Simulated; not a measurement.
# Random alloy of the polar orthorhombic (Pca2_1) HfO2 with Si on Hf sites line, x = 0.125 (96 atoms): relaxation and levels of theory

Which bonds does the relaxation leave, and how do the Kohn-Sham gap, forces and pressure change with k-mesh and functional?

Calculated with an electronic-structure code: Kohn-Sham DFT, PBE, PAW (set soft_2), plane waves; cutoff 420 eV, k-mesh 2×2×2, fermi-dirac smearing of 0.025 eV.

**The cell**

The cell holds 96 atoms: 28 Hf, 64 O and 4 Si. Cell: a = 10.448 Å, b = 10.012 Å, c = 10.071 Å, α = 90.0°, β = 90.0°, γ = 90.0°. It derives from HfO2 (polar orthorhombic (Pca2_1) HfO2 with Si on Hf sites) and SiO2, repeated 2×2×2. Polar orthorhombic (Pca2_1) HfO2 with Si on Hf sites: 96 atoms, 4 of 32 Hf sites given to Si at random, cell and internal coordinates interpolated linearly between the end members (Vegard's rule); not relaxed, displaced by a Gaussian of 0.02 Å. Lattice constants are starting values near those of PBE.

Cell and atoms were relaxed with PBE. The walk converged after 25 steps by the program's count, with a largest force component of 0.0116 eV/Å; it began at an r.m.s. force component of 0.84 eV/Å. The edges went from 10.448, 10.012, 10.071 to 10.609, 10.060, 10.165 Å, and the volume from 10.973 to 11.293 Å³ an atom (+2.9 %).

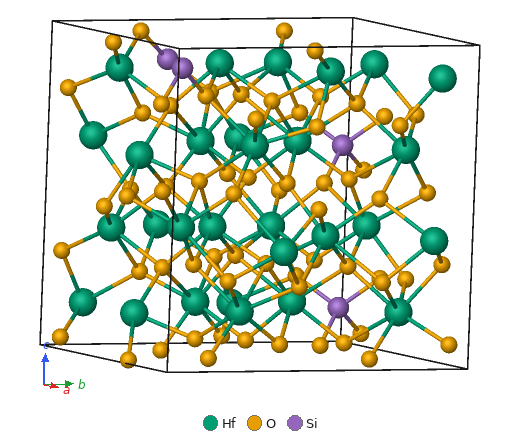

The relaxed cell. Some periodic images of atoms are drawn too.

The input of the reference single point:

```yaml
crystal:
  lattice:
    - [10.60713, 0.0606, 0.17694]
    - [0.05807, 10.06018, 0.03005]
    - [0.17056, 0.03023, 10.16325]
  atoms:
    - { symbol: Hf, position: [0.00396, 0.13536, 0.12989] }
    - { symbol: Hf, position: [0.48964, 0.34975, 0.40274] }
    - { symbol: Hf, position: [0.26715, 0.39733, 0.15132] }
    - { symbol: Hf, position: [0.23843, 0.1204, 0.3809] }
    [... 90 atom lines left out ...]
    - { symbol: O, position: [0.58404, 0.75922, 0.55361] }
    - { symbol: O, position: [0.91107, 0.78254, 0.74693] }
kpoints:
  mp_grid: { grid: [2, 2, 2] }
hamiltonian:
  xc: pbe
scf:
  occupations: { method: fermi_dirac, width: 0.025 }
output:
  forces: true
  stress: true
  populations: true
  dos:
    method: { smearing: { sigma: 0.08 } }
    de: 0.05
    projected: { site_lists: { Hf: [Hf], O: [O], Si: [Si] } }
  eigenvalues: true
  write_density: true
  write_potential: true
  volumetric_format: npy
```

**Bonds after relaxation**

Bonds by pair of elements; cutoffs follow the first minimum of g(r), held within bounds set by covalent radii, and pairs that aren't listed don't count as bonded:

| pair A-B | cutoff (Å) | bonds | mean length (Å) | spread (Å) | shortest (Å) | B about A | A about B |
| --- | --- | --- | --- | --- | --- | --- | --- |
| O-Hf | 2.82 | 204 | 2.20 | 0.163 | 2.00 | 3.19 | 7.29 |
| O-Si | 2.08 | 16 | 1.68 | 0.012 | 1.66 | 0.25 | 4 |

How many atoms have how many bonded neighbours:

| element | mean | 3 | 4 | 7 | 8 |
| --- | --- | --- | --- | --- | --- |
| Hf | 7.29 | 0 | 0 | 20 | 8 |
| O | 3.44 | 36 | 28 | 0 | 0 |
| Si | 4 | 0 | 4 | 0 | 0 |

**Levels of theory**

Single points at the relaxed geometry:

```
functional  k-mesh  Kohn-Sham gap (eV)  pressure (GPa)  r.m.s. force component (eV/Å)  SCF cycles   time
       PBE   2×2×2               4.295            0.01                          0.003           9  8.8 s
       PBE   2×3×3               4.298            0.01                          0.003           9   11 s
       PBE   1×1×1               4.339            0.05                          0.011           9  3.9 s
     HSE06   1×1×1               5.997           -5.92                          0.099          21   58 s
    r2SCAN   2×2×2               4.775           -5.88                          0.076          10   12 s
    PBEsol   2×2×2               4.203           -7.10                          0.040          10   12 s
```

The gap is that between the highest filled and lowest empty Kohn-Sham level on the run's k-points. Cutoffs: 420 eV for PBE, HSE06 and PBEsol; 500 eV for r2SCAN.

**Findings**

The relaxation changed a cell angle by 1.9°, the edge ratios by 1.1 % and moved atoms by 0.51 Å r.m.s., so the cell may have left the structure that it is named for. The Kohn-Sham gap is 4.30 eV with PBE on the 2×2×2 mesh and 4.30 eV on 2×3×3. On the 1×1×1 mesh HSE06 changes the gap by +1.66 eV against PBE. Carrying that shift over to the 2×3×3 mesh gives 4.30 + 1.66 = 5.96 eV, an estimate that takes the shift to be alike at all k-points. On the reference's mesh the gap changes with r2SCAN by +0.48 eV and PBEsol by -0.09 eV. Against the reference the pressure changes with r2SCAN by -5.9 GPa and PBEsol by -7.1 GPa; a negative change means a smaller volume than PBE would take. The denser mesh moves the energy by -0.0 meV/atom and the pressure by -0.00 GPa.

Limits: All single points share the geometry relaxed with PBE. One random arrangement of the atoms on their sites. Spin–orbit coupling is left out, which matters for the levels of the heavy elements. In some runs the program notes that the exchange threshold is loose for the stress and the SCF threshold is loose for the stress.

Wall times in the study that this comes from, which may hold more runs than are used here (Hf7SiO16, 96 atoms), all on 1 × NVIDIA H100 80GB HBM3 with 5 threads of AMD EPYC 7R13 (Zen 3), shared host:

| run | level | k-mesh | cutoff | wall time |
| --- | --- | --- | --- | --- |
| SCF | PBE | 2×2×2 | 420 eV | 4.7 s |
| cell relaxation | PBE | 2×2×2 | 420 eV | 94 s |
| SCF and DOS | PBE | 2×2×2 | 420 eV | 8.8 s |
| SCF and DOS | PBE | 2×3×3 | 420 eV | 11 s |
| SCF and DOS | PBE | 1×1×1 | 420 eV | 3.9 s |
| SCF and DOS | HSE06 | 1×1×1 | 420 eV | 58 s |
| SCF and DOS | r2SCAN | 2×2×2 | 500 eV | 12 s |
| SCF and DOS | PBEsol | 2×2×2 | 420 eV | 12 s |

[Logs are printed without paths, hosts, clocks, repeated set-up lines and the standing remarks that a program may print on its own settings, such as how far it seeks lower states.]

[Hosts, paths, dates, database ids (printed as entryN), source tags and the programs' standing remarks are cut or masked in the printed files.]
